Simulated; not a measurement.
## Single-point calculation, with input and output: GaSb2

GaSb2 (3 atoms in the cell), computed with DFT PBE, scalar-relativistic, plane waves, PAW, no spin polarisation.

The structure was made by swapping elements on the sites of another compound; it need not be a known phase. It belongs to a series of runs on one base structure; here: Ti2Pd type (I4/mmm, No. 139). Figures and captions count atoms from 1; the log counts them from 0 in places.

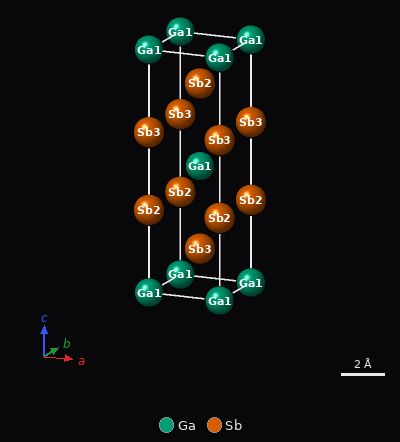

Figure 1. The structure (spheres-only view of the cell 2 times as large as that of the calculation, set on its symmetry axes, seen slightly off an axis; atoms are numbered from 1 in the order of the input).

Input:
```yaml
crystal:
  lattice:
    - [-1.8339337062, 1.8339337062, 5.9671098648]
    - [1.8339337062, -1.8339337062, 5.9671098648]
    - [1.8339337062, 1.8339337062, -5.9671098648]
  atoms:
    - { symbol: Ga, position: [0.0, 0.0, 0.0] }
    - { symbol: Sb, position: [0.34, 0.34, 0.0] }
    - { symbol: Sb, position: [0.66, 0.66, 0.0] }
basis:
  ecutwfc: 420
kpoints:
  mp_grid: { grid: [8, 8, 8] }
hamiltonian:
  xc: pbe
scf:
  occupations: { method: gaussian, width: 0.1 }
  lower_state_search: "off"
output:
  forces: true
  stress: true
  eigenvalues: true
```

Hardware: 1 thread of Intel Xeon (Granite Rapids), 192 GiB of memory available, shared host.

Launched with:
```bash
dft run input.yaml --threads 1 --pin off --max-ram 2560MiB --backend cpu --events-out ev --progress --plain --runs-dir out
```

Log:
```
basis.fft_grid_basis auto: the FFT boxes are laid along the combinations [[1, 0, 1], [0, 1, 1], [0, 0, 1]] of the cell's own vectors, 3.668, 3.668 and 6.506 Å long. The dense box has 25×25×45 points. Along the cell's own vectors, as sized, it would have 45×45×45, 3.24 times as many. Of the 16 symmetry operations that the crystal satisfies within crystal.symmetry.tolerance (time reversal apart; of a slab, those that keep its plane) the dense box along the cell's own vectors carries 16, and the one as laid loses 12 of those. basis.fft_grid_basis: typed keeps the cell's own vectors: state it where this run's energies or levels are differenced outside the engine with another run's, or held beside a run that keeps those vectors.
Engine: dft, x86_64-unknown-linux-gnu
Pseudopotentials: kind: paw
Pseudopotential: Ga, paw, valence charge 13, recommended cutoff 420 eV (normal), Ga.paw
Pseudopotential: Sb, paw, valence charge 15, recommended cutoff 420 eV (normal), Sb.paw
Functional definition: PBE
  parameter kappa = 0.804
  parameter beta = 0.06672455060314922
  exchange = pbe_x(kappa = kappa, mu = beta*pi^2/3)
  correlation = pbe_c(beta = beta)
Crystal: 3 atoms, lattice volume = 80.277 Å³
Basis set: ecut = 420 eV, 1567 PW (Γ), FFT grids on a1+a3, a2+a3, a3, exchange–correlation on 50×50×90 points (8 copies of the dense FFT grid, shifted against one another)
Bands: 26, of which v1, the nominal top of the filled ones, is band 22 counted from 1 (21 counted from 0)
Symmetry: 16 space group operations
Space group: I4/mmm (ITA 139), of the structure as read, at distance tolerance 4.3e-5 Å
k-points: 59 of 512
Non-local potential: Ga, projectors of the file, l = 0: 2, l = 1: 2, l = 2: 3, l = 3: 1
Non-local potential: Sb, projectors of the file, l = 0: 2, l = 1: 2, l = 2: 2, l = 3: 2
PAW form: soft (Blöchl's): semilocal exchange-correlation on the pseudo side does not see the compensation charge
PAW one-centre angular grid: Ga, 590 points (default); XC on 64 Gauss nodes
PAW one-centre angular grid: Sb, 590 points (default); XC on 64 Gauss nodes
Initial density: superposition of atomic densities (neutral atoms: chi_scale 0, normalization atom), corrected by the library's trained network
Initial wavefunctions: pseudopotential atomic-orbital guess
Functional: x = pbe(κ = 0.804, μ = 0.2195149727645171), c = pbe(β = 0.06672455060314922)
SCF iter   1: F=—  HF=-16751.410944 eV  |F-HF|=—  |Δ(HF+E_count)|=         —  Δρ=1.51e-3  dr2=4.85e-3  ethr=1.77e-3  ⟨swp⟩=5.9  Hψ=6530  notcnv=0
preconditioner: auto → Kerker (q_TF=auto, 2.459 Å⁻¹)  [metal: Δε(μ)=0.018 eV  Ē_g=11.657 eV  σ=0.100 eV  W_gap=0.10  n_scr=24 (ndim 8)  ℏωp=19.9 eV  f_vac=0.000  D(μ)=2.13/eV (n_scr^D=12)]
SCF iter   2: F=—  HF=-16751.408803 eV  |F-HF|=—  |Δ(HF+E_count)|=   2.14e-3  Δρ=9.57e-4  dr2=1.98e-3  ethr=1.13e-5  ⟨swp⟩=2.6  Hψ=3166  notcnv=0
SCF iter   3: F=—  HF=-16751.408597 eV  |F-HF|=—  |Δ(HF+E_count)|=   2.06e-4  Δρ=3.55e-4  dr2=1.04e-4  ethr=4.60e-6  ⟨swp⟩=2.9  Hψ=2400  notcnv=0
SCF iter   4: F=—  HF=-16751.408535 eV  |F-HF|=—  |Δ(HF+E_count)|=   6.25e-5  Δρ=1.42e-4  dr2=1.62e-5  ethr=2.43e-7  ⟨swp⟩=2.6  Hψ=2667  notcnv=0
SCF iter   5: F=—  HF=-16751.408529 eV  |F-HF|=—  |Δ(HF+E_count)|=   5.56e-6  Δρ=8.42e-5  dr2=4.86e-6  ethr=3.77e-8  ⟨swp⟩=2.9  Hψ=2881  notcnv=0
SCF iter   6: F=—  HF=-16751.408529 eV  |F-HF|=—  |Δ(HF+E_count)|=   8.18e-8  Δρ=2.92e-5  dr2=5.52e-7  ethr=1.13e-8  ⟨swp⟩=2.0  Hψ=2770  notcnv=0
SCF iter   7: F=-16751.408529 eV  HF=-16751.408529 eV  |F-HF|=3.96e-8  |Δ(HF+E_count)|=   2.53e-7  Δρ=9.44e-6  dr2=6.07e-8  ethr=2.33e-10  ⟨swp⟩=7.3  Hψ=7175  notcnv=0
SCF 1 converged in 7 iterations: F = -16751.408529 eV  dr2 = 6.07e-8
  greatest PAW one-centre occupation: 0.996 electrons in one spin orbital (limit 2), on the Sb atom at site 2 (counted from 0), in its partial waves of l = 2
SCF converged after 7 iterations
Free energy (F): -16751.408529 eV
Harris-Foulkes:  -16751.408529 eV  (|F-HF|=3.96e-8)
Internal energy: -16751.397780 eV  (E = F + TS)
E sigma→0 (E₀):  -16751.403154 eV
Entropy (-TS):   -0.010749 eV (-3.583 meV/atom)
Fermi energy:    9.646492 eV
--- Per-component energies (eV) ---
  E_band       = -377.539769
  E_kinetic    = 524.135559
  E_local      = -4885.753115  (includes V_loc(G=0)·N_el)
  E_nonlocal   = 1144.200745
  E_hartree    = 2238.969681
  E_xc         = -344.759485
  E_vxc        = -248.411937  (∫ρ·V_xc dr)
  E_paw        = -11133.413924  (= ΣΔE_a)
  E_vpaw       = -1389.665646  (= ΣTr[D̂ρ^β])
  E_aug_tail   = -0.000120  (compensation charges beyond the density's cutoff)
  E_ewald      = -4294.777121
  E_smearing   = -0.010749  (= −TS)
  E_closure    = -0.000000  (closes the sum)
  Σ components = -16751.408529   (vs F -16751.408529, Δ=0.00e0)
--- Forces (eV/Å), atoms counted from 1 ---
  atom   1  Ga    -0.00000000     0.00000000     0.00000000
  atom   2  Sb     0.00000000     0.00000000    -0.08520071
  atom   3  Sb     0.00000000    -0.00000000     0.08520071
  max |Σ_I F_I| component: 2.78e-17 eV/Å
--- Stress (GPa, compression-positive) ---
       -3.090281       0.000000       0.000000
        0.000000      -3.090281      -0.000000
       -0.000000       0.000000      -3.933758
  P = ⅓ Tr σ = -3.3714 GPa (-33.714 kbar)
--- Band table (eV; the first three rows and the last of 59) ---
  k-point 0: bands = ["-19.5212", "-19.5075", "-19.5075", "-19.5046", "-19.4989", "-19.4984", "-19.4869", "-19.4694", "-19.4668", "-19.4668", "-5.0952", "-5.0723", "-5.0619", "-5.0619", "-5.0552", "-2.1901", "1.1422", "3.2837", "9.8458", "9.8458", "9.9716", "10.1860", "10.7555", "10.7555", "14.4673", "15.0373"]
  k-point 1: bands = ["-19.5159", "-19.5072", "-19.5057", "-19.5031", "-19.5000", "-19.4950", "-19.4867", "-19.4707", "-19.4697", "-19.4663", "-5.0859", "-5.0681", "-5.0669", "-5.0644", "-5.0603", "-1.8603", "1.3373", "3.6101", "7.9431", "8.0746", "8.7955", "9.6676", "12.4756", "12.8459", "15.0131", "15.2886"]
  k-point 2: bands = ["-19.5161", "-19.5137", "-19.5035", "-19.4934", "-19.4891", "-19.4887", "-19.4854", "-19.4779", "-19.4685", "-19.4652", "-5.0760", "-5.0753", "-5.0708", "-5.0630", "-5.0584", "-0.8947", "1.7429", "4.4612", "6.6223", "6.9023", "7.2909", "8.1463", "10.9193", "12.9310", "14.8850", "15.0127"]
  k-point 58: bands = ["-19.5214", "-19.5133", "-19.5098", "-19.5098", "-19.4986", "-19.4982", "-19.4781", "-19.4697", "-19.4645", "-19.4645", "-5.0952", "-5.0712", "-5.0616", "-5.0616", "-5.0552", "-1.6256", "-0.5333", "5.9399", "7.7721", "9.1503", "9.1503", "12.6033", "12.6033", "12.6054", "13.4341", "13.7878"]
```

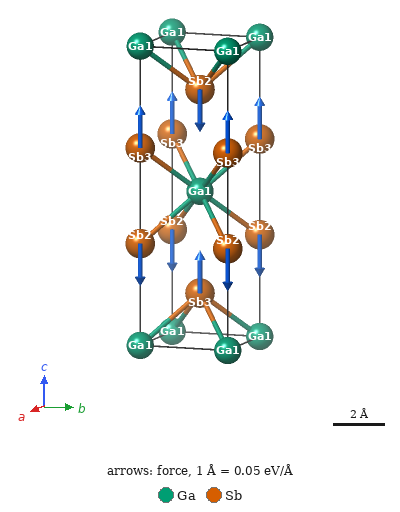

Figure 2. Forces on the atoms as blue arrows (ball-and-stick view of the cell 2 times as large as that of the calculation, set on its symmetry axes, seen slightly off an axis; atoms are numbered from 1 in the order of the input). The largest act on Sb2, Sb3 (0.09 eV/Å). The geometry is not a stationary point of this energy.

Results in brief:

| quantity | value |
| --- | --- |
| outcome | converged |
| space group (tolerance 0.01 Å) | I4/mmm (139) |
| electrons treated | 43 |
| free energy | −16751.4085 eV |
| Fermi energy | 9.646 eV |
| gap on the k-point mesh | none (metallic) |
| pressure | −3.37 GPa |
| largest force (length of the vector) | 0.085 eV/Å |
| wall time | 3.6 s |
| peak memory | 0.44 GiB |
